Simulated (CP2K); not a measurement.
**CH5FOSi (SMILES FCO[SiH3]): AM1**

Aim: the vertical ionisation energy of CH5FOSi at AM1, from 2 runs. 

The results are computed with CP2K 2026.2.

3 further runs of the same task are left out: 1 that didn't finish, 2 set aside as unsound or not needed.

### Step 1. The system as given

The species is CH5FOSi (9 atoms), meant as a singlet with charge 0. As SMILES, `FCO[SiH3]`. The shape is that of a GFN2-xTB optimisation. This is one conformer, not always the lowest.

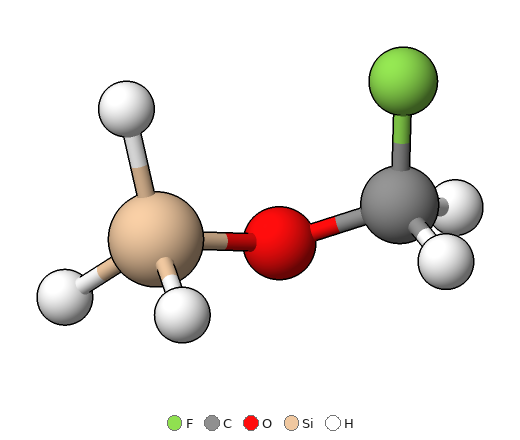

Viewed from a chosen angle; fluorine green, carbon grey, oxygen red, silicon light orange, hydrogen white.

### Step 2. A single-point energy at AM1

molecule.xyz reads:

```xyz
9

F     -1.493640     0.827610     0.921320
C     -0.581680     1.209970    -0.029110
O     -0.082090     0.145150    -0.696610
Si     0.627550    -1.203530    -0.086810
H     -1.114750     1.867320    -0.729780
H      0.199100     1.768040     0.511480
H      1.815850    -0.829390     0.686330
H      0.927170    -1.850950    -1.351740
H     -0.297520    -1.934230     0.774930
```

run.inp reads:

```
&GLOBAL
 PROJECT run
 RUN_TYPE ENERGY
 PRINT_LEVEL MEDIUM
&END GLOBAL

&FORCE_EVAL
 METHOD QUICKSTEP
 &DFT
  &QS
   METHOD AM1
   EPS_DEFAULT 1.0E-10
   &SE
    &COULOMB
     CUTOFF [angstrom] 50
     RC_RANGE [angstrom] 0
    &END COULOMB
    &EXCHANGE
     CUTOFF [angstrom] 50
     RC_RANGE [angstrom] 0
    &END EXCHANGE
   &END SE
  &END QS
  &POISSON
   PERIODIC NONE
   POISSON_SOLVER ANALYTIC
  &END POISSON
  &SCF
   SCF_GUESS ATOMIC
   EPS_SCF 1.0E-06
   MAX_SCF 80
   ADDED_MOS 2
   &DIAGONALIZATION
    ALGORITHM STANDARD
   &END DIAGONALIZATION
   &MIXING
    METHOD DIRECT_P_MIXING
    ALPHA 0.4
   &END MIXING
  &END SCF
  &PRINT
   &MOMENTS
    PERIODIC F
    REFERENCE COM
    MAX_MOMENT 1
   &END MOMENTS
   &MO ON
    ENERGIES T
    OCCUPATION_NUMBERS T
    NDIGITS 6
    &EACH
     QS_SCF 0
    &END EACH
    ADD_LAST NUMERIC
   &END MO
   &HIRSHFELD OFF
   &END HIRSHFELD
  &END PRINT
 &END DFT
 &SUBSYS
  &CELL
   ABC 13.3 13.8 12.3
   PERIODIC NONE
  &END CELL
  &TOPOLOGY
   COORD_FILE_NAME molecule.xyz
   COORD_FILE_FORMAT XYZ
   &CENTER_COORDINATES
   &END CENTER_COORDINATES
  &END TOPOLOGY
 &END SUBSYS
&END FORCE_EVAL
```

Started as:

```bash
OMP_NUM_THREADS=1 cp2k.psmp run.inp > run.out
```

What it wrote:

```text
CP2K| version string:                                       CP2K version 2026.2
[...]
 GLOBAL| Method name                                                        CP2K
[...]
 GLOBAL| Run type                                                         ENERGY
[...]
                             - Atoms:                                          9
[...]
                             - Spherical basis functions:                     21
[...]
 Number of electrons:                                                         26
[...]
     1 P_Mix/Diag. 0.40E+00    0.0     0.70077913       -34.5541816630 -3.46E+01
[...]
    16 DIIS/Diag.  0.10E-06    0.0     0.00000035       -39.9383418934 -3.67E-12
  *** SCF run converged in    16 steps ***
  Core-core repulsion energy [eV]:                           1725.08003451614218
  Core Hamiltonian energy [eV]:                             -1768.88103726401459
  Two-electron integral energy [eV]:                        -2085.95309821503815
  Electronic energy [eV]:                                   -2811.85758637153367
  Total energy [eV]:                                        -1086.77755185539149
  Atomic reference energy [eV]:                              1081.99915231675664
  Heat of formation [kcal/mol]:                              -110.19251985114641
[...]
 SE_DIPOLE| Moment [Debye]         -1.04578865      -0.27067940      -0.12641050
 SE_DIPOLE| Derivative [a.u.]       0.00000000       0.00000000       0.00000000
 ENERGY| Total FORCE_EVAL ( QS ) energy [hartree]            -39.938341893389001
[...]
```

It took 0.42 s on 1 thread of Arm Neoverse N1, shared host; peak memory 0.13 GiB.

### Step 3. The doublet cation at the same level

molecule.xyz is that of step 2.

molecule.inp reads:

```
&force_eval
    method QUICKSTEP
    &dft
        charge 1
        multiplicity 2
        uks T
        &qs
            method AM1
            eps_default 1.0E-10
            &se
                &coulomb
                    cutoff [angstrom] 50
                    rc_range [angstrom] 0
                &end
                &exchange
                    cutoff [angstrom] 50
                    rc_range [angstrom] 0
                &end
            &end
        &end
        &poisson
            periodic NONE
            poisson_solver ANALYTIC
        &end
        &scf
            scf_guess ATOMIC
            eps_scf 1.0E-06
            max_scf 80
            &diagonalization
                algorithm STANDARD
            &end
            &mixing
                method DIRECT_P_MIXING
                alpha 0.4
            &end
        &end
        &print
            &moments
                periodic F
                reference COM
                max_moment 1
            &end
            &mo ON
                energies T
                occupation_numbers T
                ndigits 6
                &each
                    qs_scf 0
                &end
                add_last NUMERIC
            &end
            &hirshfeld OFF
            &end
        &end
    &end
    &subsys
        &cell
            abc [angstrom] 13.3 13.8 12.3
            periodic NONE
        &end
        &topology
            coord_file_name molecule.xyz
            coord_file_format XYZ
            &center_coordinates
            &end
        &end
    &end
&end

&global
    project molecule
    run_type ENERGY
    print_level MEDIUM
&end
```

Started as:

```bash
OMP_NUM_THREADS=1 cp2k.psmp -i molecule.inp -o molecule.out
```

What it wrote:

```text
CP2K| version string:                                       CP2K version 2026.2
[...]
 GLOBAL| Method name                                                        CP2K
[...]
 GLOBAL| Run type                                                         ENERGY
[...]
                             - Atoms:                                          9
[...]
                             - Spherical basis functions:                     21
[...]
 Number of electrons:                                                         13
[...]
     1 P_Mix/Diag. 0.40E+00    0.0     0.37667618       -34.0150426701 -3.40E+01
[...]
    33 DIIS/Diag.  0.13E-06    0.0     0.00000071       -39.5504720731 -1.38E-12
  *** SCF run converged in    33 steps ***
  Core-core repulsion energy [eV]:                           1725.08003451614218
  Core Hamiltonian energy [eV]:                             -1731.66032984774324
  Two-electron integral energy [eV]:                        -2139.28556391770235
  Electronic energy [eV]:                                   -2801.30311180659419
  Total energy [eV]:                                        -1076.22307729045201
  Atomic reference energy [eV]:                              1081.99915231675664
  Heat of formation [kcal/mol]:                               133.19946497810096
[...]
 SE_DIPOLE| Moment [Debye]         -2.57791514      -0.87869644       0.21486406
 SE_DIPOLE| Derivative [a.u.]       0.00000000       0.00000000       0.00000000
 ENERGY| Total FORCE_EVAL ( QS ) energy [hartree]            -39.550472073148441
[...]
```

Run time: 0.48 s. Hardware: 1 thread of Arm Neoverse N1, shared host; peak memory 0.13 GiB.

### Step 4. What came out

At AM1:

| quantity | value |
| --- | --- |
| singlet CH5FOSi: total energy | -39.93834 Eh |
| singlet CH5FOSi: dipole moment | 1.09 D |
| singlet CH5FOSi: HOMO energy | -10.95 eV |
| singlet CH5FOSi: LUMO energy | 0.76 eV |
| singlet CH5FOSi: HOMO–LUMO gap | 11.71 eV |
| singlet CH5FOSi: heat of formation | -110.2 kcal/mol |
| doublet cation: total energy | -39.55047 Eh |
| doublet cation: HOMO energy (highest over α and β) | -17.03 eV |
| doublet cation: heat of formation | 133.2 kcal/mol |
| vertical ionisation energy (to the doublet cation) | 10.554 eV |

What this shows: The vertical ionisation energy comes to 10.55 eV (243 kcal/mol).
